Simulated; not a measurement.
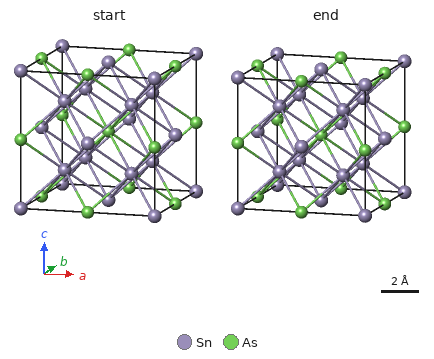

The structure of a crystal of Sn3As (a generated structure, set up in Fm-3m) (coarse preliminary run) before (left) and after (right) a relaxation, at one scale.

The picture is a ball-and-stick view of the conventional cell (4 times the calculation's cell), seen slightly off an axis. Lengths and directions refer to the drawn axes.

All numbers below come from an electronic-structure code, DFT PBE, scalar-relativistic, plane waves, PAW. Set-up: plane-wave cutoff 420 eV; k-point mesh 4 × 4 × 4; occupations gaussian; smearing width 0.1 eV; no spin polarisation; cell and atoms relaxed; force threshold 0.04 eV/Å; at most 70 steps.

**What changed between the two?**

The energy falls by 0.345 eV per cell of the calculation in 1 accepted move (2 points after the start). All forces vanish by symmetry, so only the cell relaxes. The pressure goes from −5.90 to 0.00 GPa. The SCF was repeated once at an unchanged geometry on a basis and grid sized afresh for the cell, which shifted the energy by 2.5 meV per cell of the calculation at most. The atoms keep their places relative to the cell (all moves are under 0.005 Å). Cell: a = b = c 7.714 → 7.338 Å (−4.9 %). Volume −13.9 %. Some distances before and after: Sn–Sn 3.340 → 3.177 Å, As–Sn 3.340 → 3.177 Å. The space group stays Fm-3m (No. 225).

A run of the PBE cell relaxation behind this (4 atoms in its input) needed 8.4 s (wall time) on one thread of Arm Neoverse V1, with a peak memory of 0.38 GiB. The command was `dft run input.yaml --threads 1 --pin off --max-ram 2560MiB --backend cpu --events-out ev --progress --plain --runs-dir out`. The host was shared, so the time is rough. The program was a development build.
